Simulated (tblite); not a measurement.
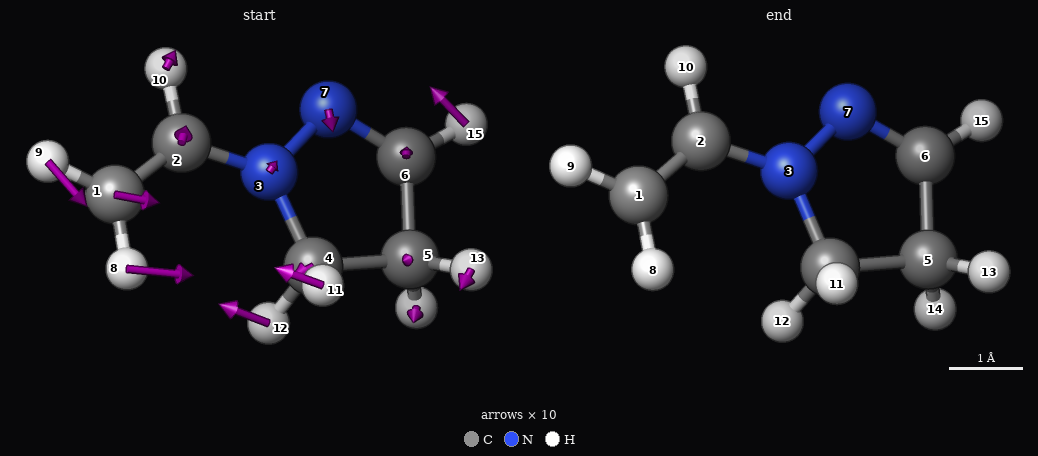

The structure of C₅H₈N₂ before (left) and after (right) a relaxation, at one scale. The purple arrows give the displacements, magnified 10 times.

A ball-and-stick model, seen at a tilt.

All numbers below come from GFN2-xTB geometry optimisation, gas phase (tblite). 

Describe what moved and what it gained.

Answer. H8 moves most after the best rigid fit: 0.10 Å. By element the largest moves are H 0.10 Å, C 0.07 Å, N 0.03 Å. Near-neighbour distances that change, for instance: N3–N7 1.375 → 1.338 Å, C6–H15 1.103 → 1.072 Å, C6–N7 1.297 → 1.273 Å, C5–C6 1.488 → 1.511 Å. Bond angles that change, for instance: C5–C6–H15 121.1° → 124.9°, C1–C2–N3 128.8° → 125.5°, N3–N7–C6 107.1° → 110.3°. Over 30 geometry steps the energy falls by 0.144 eV.

Time and hardware: the GFN2-xTB geometry optimisation behind this (15 atoms in its input) needed 0.16 s (wall time) on one thread of Arm Neoverse V1, with a peak memory of 0.18 GiB. The host was shared with other jobs.
